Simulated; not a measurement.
## RbH (model cell, started as NiAs type): phonon inputs changed

Aim: a phonon run on RbH (model cell, started as NiAs type) at the usual settings, then tests of other inputs against it.

Calculated with an electronic-structure code; DFT PBEsol, scalar-relativistic, plane waves, PAW.

The structure was built from a prototype and need not be the compound's stable phase.

## 1. Set-up

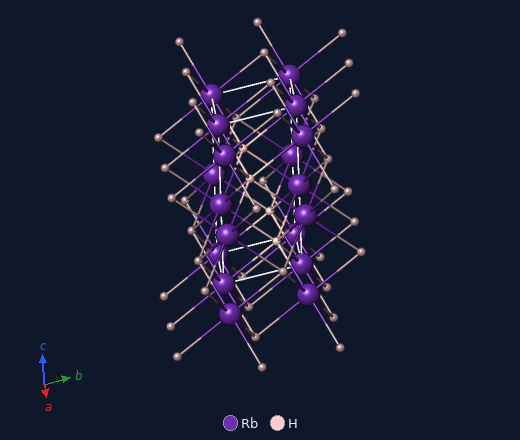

The cell as given, slightly off an axis (rubidium purple, hydrogen pink). 2×1×1 cells are drawn. Some periodic images of atoms are drawn too.

## 2. Modes at Γ

The cell comes from relaxations at this level that are not shown. The zone centre comes first: it holds the modes that light can see, as far as symmetry allows. The response to a homogeneous field gives the Born charges and the dielectric tensor, and its change with displacement the Raman tensors.

File input.yaml:

```yaml
crystal:
  lattice:
    - [4.071905988, 0.0, 0.0]
    - [-2.035952994, 3.5263740275, 0.0]
    - [0.0, 0.0, 7.2361707395]
  atoms:
    - { symbol: Rb, position: [0.0, 0.0, 0.0] }
    - { symbol: Rb, position: [0.0, 0.0, 0.5] }
    - { symbol: H, position: [0.3333333333, 0.6666666667, 0.25] }
    - { symbol: H, position: [0.6666666667, 0.3333333333, 0.75] }
kpoints:
  mp_grid: { grid: [6, 6, 4] }
hamiltonian:
  xc: pbesol
scf:
  occupations: { method: fixed }
output:
  eigenvalues: true
phonons:
  method: dfpt
  dielectric: true
  rigid_motions: translations
  raman: true
```

Run with:

```console
dft run input.yaml --threads 4 --pin off --max-ram 7168MiB --backend cpu --events-out ev --progress --plain --runs-dir out
```

Numbers of over 12 decimals in the logs are rounded to 6 here.

The program printed:

```text
Engine: dft, x86_64-unknown-linux-gnu
Pseudopotentials: kind: paw
Pseudopotential: Rb, paw, valence charge 9, recommended cutoff 420 eV (normal), Rb.paw
Pseudopotential: H, paw, valence charge 1, recommended cutoff 420 eV (normal), H.paw
Functional definition: PBEsol
  exchange = pbesol_x
  correlation = pbesol_c
Crystal: 4 atoms, lattice volume = 103.905 Å³
Basis set: ecut = 420 eV, 2005 PW (Γ), exchange–correlation on 60×60×100 points (8 copies of the dense FFT grid, shifted against one another)
Bands: 14, of which v1, the nominal top of the filled ones, is band 10 counted from 1 (9 counted from 0)
Symmetry: 24 space group operations
k-points: 47 of 144 (irreducible under 2 space group operations, time reversal used)
Non-local potential: Rb, projectors of the file, l = 0: 3, l = 1: 2, l = 2: 2
Non-local potential: H, projectors of the file, l = 0: 2, l = 1: 1
PAW form: soft (Blöchl's): semilocal exchange-correlation on the pseudo side does not see the compensation charge
PAW frozen core: Rb, regenerated for the run's functional, and the local potential with it (the file was generated under x = pbe(κ = 0.804, μ = 0.219515), c = pbe(β = 0.066725))
PAW one-centre angular grid: Rb, 110 points (default); XC on 64 Gauss nodes
PAW one-centre angular grid: H, 110 points (default); XC on 64 Gauss nodes
Initial density: superposition of atomic densities (neutral atoms: chi_scale 0, normalization atom), corrected by the library's trained network
Initial wavefunctions: pseudopotential atomic-orbital guess
Functional: x = pbesol(κ = 0.804, μ = 0.123457), c = pbesol(β = 0.046)
SCF iter   1: F=—  HF=-6465.826202 eV  |F-HF|=—  |Δ(HF+E_count)|=         —  Δρ=4.68e-3  dr2=2.34e-2  ethr=1.77e-3  ⟨swp⟩=5.5  Hψ=3366  notcnv=0  defer=85
preconditioner: auto → Resta (q_TF=auto, 2.073 Å⁻¹)  ε∞=2.3  [insulator: Δε(μ)=2.635 eV  Ē_g=12.780 eV  n_scr=22 (ndim 8)  ℏωp=14.6 eV  f_vac=0.030  ε∞_Penn≈2.3]
SCF iter   2: F=—  HF=-6465.819937 eV  |F-HF|=—  |Δ(HF+E_count)|=   6.27e-3  Δρ=1.64e-3  dr2=3.19e-3  ethr=1.17e-4  ⟨swp⟩=1.9  Hψ=1096  notcnv=0  defer=85
SCF iter   3: F=—  HF=-6465.819177 eV  |F-HF|=—  |Δ(HF+E_count)|=   7.60e-4  Δρ=1.90e-4  dr2=4.03e-5  ethr=1.60e-5  ⟨swp⟩=2.0  Hψ=848  notcnv=0  defer=94
SCF iter   4: F=—  HF=-6465.819230 eV  |F-HF|=—  |Δ(HF+E_count)|=   5.32e-5  Δρ=4.29e-5  dr2=2.32e-6  ethr=2.02e-7  ⟨swp⟩=2.3  Hψ=1095  notcnv=0  defer=88
SCF iter   5: F=—  HF=-6465.819239 eV  |F-HF|=—  |Δ(HF+E_count)|=   8.26e-6  Δρ=6.29e-6  dr2=6.02e-8  ethr=1.16e-8  ⟨swp⟩=2.0  Hψ=1033  notcnv=0  defer=16
SCF iter   6: F=—  HF=-6465.819239 eV  |F-HF|=—  |Δ(HF+E_count)|=   1.73e-7  Δρ=1.24e-6  dr2=2.05e-9  ethr=3.01e-10  ⟨swp⟩=2.0  Hψ=1021  notcnv=0  defer=17
SCF iter   7: F=-6465.819239 eV  HF=-6465.819239 eV  |F-HF|=7.28e-11  |Δ(HF+E_count)|=   3.88e-9  Δρ=2.01e-7  dr2=4.15e-11  ethr=1.00e-12  ⟨swp⟩=10.9  Hψ=5018  notcnv=0
SCF 1 converged in 7 iterations: F = -6465.819239 eV  dr2 = 4.15e-11
  greatest PAW one-centre occupation: 0.974 electrons in one spin orbital (limit 2), on the Rb atom at site 0 (counted from 0), in its partial waves of l = 0
DFPT response loops at Γ: preconditioner auto → Resta (q_TF=auto, 2.073 Å⁻¹)  ε∞=4.7 (no band partly filled); β = 1.00, the filter's whole step (`scf.mixing.beta` (0.50) is not read by the response loops at its default; to damp them type it under 1.00, their step now; it binds the ground state too); Broyden in place of MSR1
── the response to a field inside a basis, on 10×10×6 k-points: an SCF that follows is theirs, and a resumed run solves both again ──
Bands: 11, of which v1, the nominal top of the filled ones, is band 10 counted from 1 (9 counted from 0)
k-points: 90
Initial density: handed on by an earlier stage of this run
Initial wavefunctions: pseudopotential atomic-orbital guess (no wavefunctions were taken with the density)
Eigensolver: Dense (90 Hₖ)
SCF iter   1: F=—  HF=-6465.817966 eV  |F-HF|=—  |Δ(HF+E_count)|=         —  Δρ=1.06e-4  dr2=3.29e-6  ethr=1.00e-1
preconditioner: auto → Resta (q_TF=auto, 2.073 Å⁻¹)  ε∞=2.6  [insulator: Δε(μ)=2.855 eV  Ē_g=11.587 eV  n_scr=22 (ndim 8)  ℏωp=14.6 eV  f_vac=0.019  ε∞_Penn≈2.6]
SCF iter   2: F=—  HF=-6465.817968 eV  |F-HF|=—  |Δ(HF+E_count)|=   1.40e-6  Δρ=5.25e-5  dr2=7.57e-7  ethr=1.65e-8
SCF iter   3: F=—  HF=-6465.817968 eV  |F-HF|=—  |Δ(HF+E_count)|=   6.90e-7  Δρ=5.64e-6  dr2=2.23e-8  ethr=3.78e-9
SCF iter   4: F=—  HF=-6465.817968 eV  |F-HF|=—  |Δ(HF+E_count)|=   1.31e-8  Δρ=5.20e-7  dr2=3.20e-10  ethr=1.11e-10
SCF iter   5: F=-6465.817968 eV  HF=-6465.817968 eV  |F-HF|=7.00e-11  |Δ(HF+E_count)|=  6.81e-10  Δρ=1.31e-7  dr2=2.71e-11  ethr=1.60e-12
SCF 1 converged in 5 iterations: F = -6465.817968 eV  dr2 = 2.71e-11
  greatest PAW one-centre occupation: 0.974 electrons in one spin orbital (limit 2), on the Rb atom at site 1 (counted from 0), in its partial waves of l = 0
DFPT response loops at Γ: preconditioner auto → Resta (q_TF=auto, 2.073 Å⁻¹)  ε∞=4.6 (no band partly filled); β = 1.00, the filter's whole step (`scf.mixing.beta` (0.50) is not read by the response loops at its default; to damp them type it under 1.00, their step now; it binds the ground state too); Broyden in place of MSR1
DFPT response loops at Γ: mixed as the last ones told, above
SCF converged after 7 iterations
Free energy (F): -6465.819239 eV
Harris-Foulkes:  -6465.819239 eV  (|F-HF|=7.28e-11)
Internal energy: -6465.819239 eV  (E = F + TS)
E sigma→0 (E₀):  -6465.819239 eV
Fermi energy:    2.526675 eV
--- Per-component energies (eV) ---
  E_band       = -181.266254
  E_kinetic    = 410.957422
  E_local      = -1150.065215  (includes V_loc(G=0)·N_el)
  E_nonlocal   = 351.978321
  E_hartree    = 289.118330
  E_xc         = -275.919191
  E_vxc        = -295.207315  (∫ρ·V_xc dr)
  E_paw        = -5139.235467  (= ΣΔE_a)
  E_vpaw       = -77.164004  (= ΣTr[D̂ρ^β])
  E_aug_tail   = -0.002102  (compensation charges beyond the density's cutoff)
  E_ewald      = -952.898680
  E_core_change = 0.247341  (= ΣΔE_core)
  E_smearing   = -0.000000  (= −TS)
  E_closure    = 0.000000  (closes the sum)
  Σ components = -6465.819239   (vs F -6465.819239, Δ=0.00e0)
--- Band table (eV; the first three rows and the last of 47) ---
  k-point 0: bands = [... 6 lower, -7.5298, -7.4248, 0.4605, 2.3272, 5.3027, 7.5492, 8.8873, 8.8873]
  k-point 1: bands = [... 6 lower, -7.5444, -7.5444, 0.6841, 1.9486, 5.8121, 7.4958, 9.0169, 9.0169]
  k-point 2: bands = [... 6 lower, -7.5793, -7.5793, 1.2559, 1.2559, 6.8110, 6.8110, 9.3718, 9.3718]
  k-point 46: bands = [... 6 lower, -7.7284, -7.5048, 1.8992, 2.2216, 5.9840, 6.7317, 7.9471, 8.1377]
--- Phonons (Γ-DFPT): 4 representative perturbations + reference, on 47 of 144 k-points (Σ response iterations 12) ---
  k mesh reduced under 2 symmetry operations, with k and −k counted as one. Each operation leaves every solved perturbation unchanged. A smaller set is not considered because the run solves the response to a homogeneous field
  ASR residual: 2.599e-4 → 0.000e0 eV/Å²; symmetrization residual: 2.572e-7 eV/Å²
  ASR residual per site (eV/Å²): 2.60e-4 2.60e-4 5.56e-6 5.56e-6
  Γ frequencies (cm⁻¹): 0.00 0.00 0.00 36.14 36.14 106.98 412.77 412.77 451.71 472.85 472.85 737.94
  ε∞ (high-frequency dielectric tensor):
        2.948854     0.000000    -0.000000
        0.000000     2.948854     0.000000
       -0.000000     0.000000     2.983142
  ε⁰ (static dielectric tensor: ions relaxed, cell fixed):
        8.820813     0.000000     0.000000
        0.000000     8.820813     0.000000
        0.000000     0.000000     8.022458
  ε⁰ − ε∞ (ionic part):
        5.871960     0.000000     0.000000
        0.000000     5.871960     0.000000
        0.000000     0.000000     5.039316
  softest optical mode at Γ: 36.14 cm⁻¹; the repairs (sum rule, projections) moved no ω² at Γ by more than (1.53 cm⁻¹)²
  Born effective charges Z* (e; rows j = field, columns β = displacement):
    site 0:
         1.02583    0.00000   -0.00000
         0.00000    1.02583   -0.00000
         0.00000   -0.00000    1.03998
    site 1:
         1.02583   -0.00000   -0.00000
        -0.00000    1.02583    0.00000
        -0.00000    0.00000    1.03998
    site 2:
        -1.02583    0.00000    0.00000
        -0.00000   -1.02583   -0.00000
        -0.00000   -0.00000   -1.03998
    site 3:
        -1.02583    0.00000    0.00000
        -0.00000   -1.02583   -0.00000
        -0.00000   -0.00000   -1.03998
  Z* charge neutrality: 6.374e-4 e pre-enforcement
  solved inside a basis spanned on kpoints, on 10×10×6 k-points transformed towards the longest dipole: ε∞ is read to err by 6.3e-3, Z* by 9.8e-3 e (field_mesh: kpoints solves on kpoints); Z* is corrected for what the basis lacks
  Raman tensors (in the event stream and the table raman_tensors.tsv): an entry may err by 1.8e-3 Å², one of the second-order susceptibility by 2.9e-19 pm/V (basis, points and sum rule); their sum over the sites missed zero by 3.035e-19 Å² ahead of its enforcement
  optical modes at Γ without the LO–TO term, one row a degenerate level:
      ω (cm⁻¹)  modes    IR ((D/Å)²/amu)  static Raman (Å⁴/amu)  depolarisation
         36.14      2             0.0000                 0.0000               —
        106.98      1             0.0000                 0.0000               —
        412.77      2            97.4784                 0.0000               —
        451.71      1            50.0923                 0.0000               —
        472.85      2             0.0000                 4.4489           0.750
        737.94      1             0.0000                 0.0000               —
  optical modes at Γ + LO–TO along q̂ = [1.0000, 0.0000, 0.0000]:
      ω (cm⁻¹)  modes    IR ((D/Å)²/amu)  static Raman (Å⁴/amu)  depolarisation
         36.14      2             0.0000                 0.0000               —
        106.98      1             0.0000                 0.0000               —
        412.77      1            48.7392                 0.0000               —
        451.71      1            50.0923                 0.0000               —
        472.85      2             0.0000                 4.4489           0.750
        713.90      1            48.7392                 0.0000               —
        737.94      1             0.0000                 0.0000               —
  optical modes at Γ + LO–TO along q̂ = [0.0000, 1.0000, 0.0000]:
      ω (cm⁻¹)  modes    IR ((D/Å)²/amu)  static Raman (Å⁴/amu)  depolarisation
         36.14      2             0.0000                 0.0000               —
        106.98      1             0.0000                 0.0000               —
        412.77      1            48.7392                 0.0000               —
        451.71      1            50.0923                 0.0000               —
        472.85      2             0.0000                 4.4489           0.750
        713.90      1            48.7392                 0.0000               —
        737.94      1             0.0000                 0.0000               —
  optical modes at Γ + LO–TO along q̂ = [0.0000, 0.0000, 1.0000]:
      ω (cm⁻¹)  modes    IR ((D/Å)²/amu)  static Raman (Å⁴/amu)  depolarisation
         36.14      2             0.0000                 0.0000               —
        106.98      1             0.0000                 0.0000               —
        412.77      2            97.4784                 0.0000               —
        472.85      2             0.0000                 4.4489           0.750
        737.94      1             0.0000                 0.0000               —
        740.76      1            50.0923                 0.0000               —
```

Elapsed: 41 s, on 4 threads of AMD EPYC 9R45, shared host; peak memory 1.1 GiB; 2.6 min of CPU time.

This step gave:

```
gap on the k-mesh                                       : 2.734 eV
volume per atom                                         : 25.98 Å³
sum-rule residual before enforcement                    : 2.60e-4 eV/Å²
miss of the charge sum rule                             : 6.37e-4 e
estimated error of the dielectric tensor                : 0.006276
estimated error of the Born charges                     : 0.009823 e
point group                                             : 6/mmm
highest optical mode at the zone centre (no LO-TO term) : 737.9 cm⁻¹
lowest optical zone-centre mode                         : 36.14 cm⁻¹
mean high-frequency dielectric constant                 : 2.960
largest Born charge (third of the trace)                : 1.031 e
mean static dielectric constant                         : 8.555
top of the zone-centre spectrum with the field          : 740.8 cm⁻¹
```

Without the LO-TO term. Patterns of degenerate modes are one choice out of their space. The modes at Γ (shares of kinetic energy by element, %):

| mode | frequency (cm⁻¹) | symmetry | Rb % | H % |
| --- | --- | --- | --- | --- |
| 1 | 0.0 | acoustic | 99 | 1 |
| 2 | 0.0 | acoustic | 99 | 1 |
| 3 | 0.0 | acoustic | 99 | 1 |
| 4 | 36.1 | E2u | 100 | 0 |
| 5 | 36.1 | E2u | 100 | 0 |
| 6 | 107.0 | B2u | 100 | 0 |
| 7 | 412.8 | E1u | 1 | 99 |
| 8 | 412.8 | E1u | 1 | 99 |
| 9 | 451.7 | A2u | 1 | 99 |
| 10 | 472.9 | E2g | 0 | 100 |
| 11 | 472.9 | E2g | 0 | 100 |
| 12 | 737.9 | B1g | 0 | 100 |

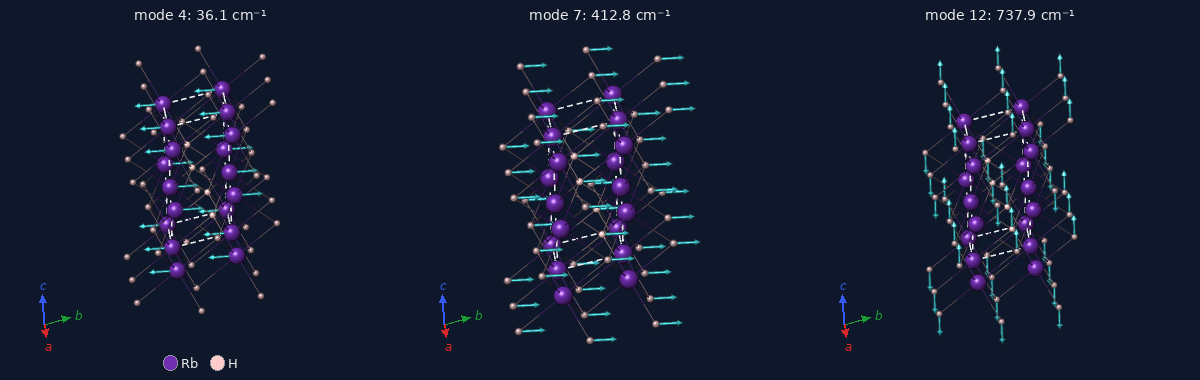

Displacement patterns of modes 4, 7 and 12 at Γ; arrows are exaggerated. 2×1×1 cells are drawn. Some periodic images of atoms are drawn too.

Before it was imposed, the acoustic sum rule was missed by 2.6e-4 eV/Å² and the charge sum rule by 6.4e-4 e. Small misses are needed for a sound result but don't prove that mesh and cutoff are converged. The lowest optical mode is real, 36.1 cm⁻¹.

## 3. Response at finite wavevector

The mesh has a single point along some directions, so zone-edge points there are not solved. Linear response on a 2×2×1 q mesh gives force constants as far as a supercell of that size would, and the tensors from the zone-centre run are typed in so that the long-range dipole term is interpolated apart.

input.yaml, the sections that differ from step 2:

```yaml
phonons:
  method: dfpt
  qmesh: [2, 2, 1]
  temperatures: { t_max: 1000, t_step: 50 }
  qpath:
    path:
      - [[0.0, 0.0, 0.0], [0.5, 0.0, 0.0], [0.33333333, 0.33333333, 0.0], [0.0, 0.0, 0.0], [0.0, 0.0, 0.5], [0.5, 0.0, 0.5], [0.33333333, 0.33333333, 0.5], [0.0, 0.0, 0.5]]
      - [[0.5, 0.0, 0.5], [0.5, 0.0, 0.0]]
      - [[0.33333333, 0.33333333, 0.5], [0.33333333, 0.33333333, 0.0]]
    npoints: 10
  non_analytic_term:
    high_frequency_dielectric_tensor: [[2.9489, 0.0, 0.0], [0.0, 2.9489, 0.0], [0.0, 0.0, 2.9831]]
    born_effective_charges:
      - { species: Rb, tensor: [[1.0258, 0.0, 0.0], [0.0, 1.0258, 0.0], [0.0, 0.0, 1.04]] }
      - { species: Rb, tensor: [[1.0258, 0.0, 0.0], [0.0, 1.0258, 0.0], [0.0, 0.0, 1.04]] }
      - { species: H, tensor: [[-1.0258, 0.0, 0.0], [0.0, -1.0258, 0.0], [0.0, 0.0, -1.04]] }
      - { species: H, tensor: [[-1.0258, 0.0, 0.0], [0.0, -1.0258, 0.0], [0.0, 0.0, -1.04]] }
    source: "zone-centre run at this cell"
# crystal, kpoints, hamiltonian, scf, output: as in step 2
```

The program printed:

```text
Warning: phonons: the dynamical matrix that this run interpolates holds no multipole term above the dipole-dipole one, and a site of this crystal is no centre of inversion, so its interpolated transverse optical and acoustic branches and sound speeds can stay off near Gamma, and the density of states and the thermodynamics with them. What a run solves at a wave vector of phonons.qpoints, Gamma apart, where the deck admits one, is free of this, and under fd what a larger phonons.supercell samples
[...]
Crystal: 4 atoms, lattice volume = 103.905 Å³
Basis set: ecut = 420 eV, 2005 PW (Γ), exchange–correlation on 60×60×100 points (8 copies of the dense FFT grid, shifted against one another)
Bands: 14, of which v1, the nominal top of the filled ones, is band 10 counted from 1 (9 counted from 0)
Symmetry: 24 space group operations
k-points: 21 of 144
[...]
SCF iter   1: F=—  HF=-6465.826191 eV  |F-HF|=—  |Δ(HF+E_count)|=         —  Δρ=4.67e-3  dr2=2.33e-2  ethr=1.77e-3  ⟨swp⟩=5.4  Hψ=1498  notcnv=0  defer=39
[...]
SCF iter   8: F=-6465.819239 eV  HF=-6465.819239 eV  |F-HF|=5.46e-12  |Δ(HF+E_count)|=  9.09e-11  Δρ=3.99e-8  dr2=1.19e-12  ethr=1.00e-12  ⟨swp⟩=9.3  Hψ=1954  notcnv=0
SCF 1 converged in 8 iterations: F = -6465.819239 eV  dr2 = 1.19e-12
[...]
NSCF: frozen V_eff on 21 k-points
[...]
DFPT response loops at q = (0, 0, 0) (fractional): preconditioner auto → Resta (q_TF=auto, 2.073 Å⁻¹)  ε∞=4.7 (no band partly filled); β = 1.00, the filter's whole step (`scf.mixing.beta` (0.50) is not read by the response loops at its default; to damp them type it under 1.00, their step now; it binds the ground state too); Broyden in place of MSR1
[...]
SCF converged after 8 iterations
Free energy (F): -6465.819239 eV
[...]
Internal energy: -6465.819239 eV  (E = F + TS)
E sigma→0 (E₀):  -6465.819239 eV
Fermi energy:    2.526674 eV
[...]
--- Band table (eV; the first three rows and the last of 21) ---
  k-point 0: bands = [... 6 lower, -7.5298, -7.4248, 0.4605, 2.3272, 5.3027, 7.5492, 8.8873, 8.8873]
  k-point 1: bands = [... 6 lower, -7.5444, -7.5444, 0.6841, 1.9486, 5.8121, 7.4959, 9.0169, 9.0169]
  k-point 2: bands = [... 6 lower, -7.5793, -7.5793, 1.2559, 1.2559, 6.8110, 6.8110, 9.3718, 9.3718]
  k-point 20: bands = [... 6 lower, -7.8089, -7.8089, 2.1722, 2.1722, 6.4826, 6.4826, 8.5779, 8.5779]
--- Phonons (Γ-DFPT): 4 representative perturbations + reference (Σ response iterations 12) ---
  ASR residual: 4.668e-5 → 0.000e0 eV/Å²; symmetrization residual: 1.107e-7 eV/Å²
  ASR residual per site (eV/Å²): 4.67e-5 4.67e-5 1.05e-5 1.05e-5
[...]
--- Phonons (arbitrary-q DFPT): 2 irreducible q on the 2×2×1 mesh ---
  q = [0.0000, 0.0000, 0.0000] (star 1, of the zone-centre solve; hermiticity 1.02e-7, symmetrization 3.80e-14): -0.00 -0.00 0.00 36.14 36.14 106.98 412.77 412.77 451.71 472.85 472.85 737.94
  q = [0.0000, -0.5000, 0.0000] (star 3, 6 solved perturbations in 258 linear systems a pass and spin channel, the states on 47 of 144 k-point pairs; hermiticity 3.61e-7, symmetrization 2.55e-14): 40.06 44.21 46.79 76.44 88.13 93.32 460.52 488.88 509.44 539.72 565.32 700.16
  sum rule: each row above includes the acoustic sum rule's correction from the zone centre's row sums; it moved no ω² by more than (1.69 cm⁻¹)²
  mesh force constants: q→R imaginary residual 8.16e-18; ASR residual 4.668e-5 → 0.000e0 eV/Å²; symmetrization residual 2.442e-15 eV/Å²
  interpolated dispersion: 94 rows × 12 modes
  density of states and harmonic sums: on the 18×18×9 q-mesh, interpolated from the force constants of a 2×2×1 supercell (with the dipole–dipole term of supplied tensors)
  largest difference from the sums on the solved wave vectors: F 1.57e-1 eV, S 2.23e-4 and C_V 6.33e-5 eV/K
  zero-point energy: 0.225687 eV/cell   skipped modes (ω ≤ 0): 3   left out of the sums: 8.57e-5 of the cell's modes: C_V's classical limit lies that fraction below 3 k_B per atom; for a crystal, a wire or a layer, F and S can be off by more, and a phonons.interpolated_qmesh denser along its periods is the remedy for the sampling
```

Elapsed: 6 s, on 4 threads; peak memory 0.66 GiB.

Numbers from this step:

```yaml
sum_rule_residual_before_enforcement: 4.67e-5 eV/Å²
lowest_mode_on_the_q_mesh_acoustic_modes_at_gamma_apart: 36.14 cm⁻¹
highest_frequency_at_a_solved_wavevector_no_lo_to_term_at_gamma: 737.9 cm⁻¹
```

Frequencies (cm⁻¹) solved at each irreducible wavevector; negative means imaginary. Frequencies by wavevector, by row:

| q in reciprocal lattice units | star | mode 1 | mode 2 | mode 3 | mode 4 | mode 10 | mode 11 | mode 12 |
| --- | --- | --- | --- | --- | --- | --- | --- | --- |
| 0 0 0 | 1 | 0 | 0 | 0 | 36.1 | 472.9 | 472.9 | 737.9 |
| 0 -0.5 0 | 3 | 40.1 | 44.2 | 46.8 | 76.4 | 539.7 | 565.3 | 700.2 |

Symmetry leaves 2 wavevectors to solve. The lowest mode among them, the acoustic zeros apart, lies at Γ and is real, 36.1 cm⁻¹.

(Part 1 of 2 ends here.)

[Logs are printed without paths, hosts, clocks, repeated set-up lines and the standing remarks that a program may print on its own settings, such as how far it seeks lower states.]

[Hosts, paths, dates, database ids (printed as entryN), source tags and the programs' standing remarks are cut or masked in the printed files.]
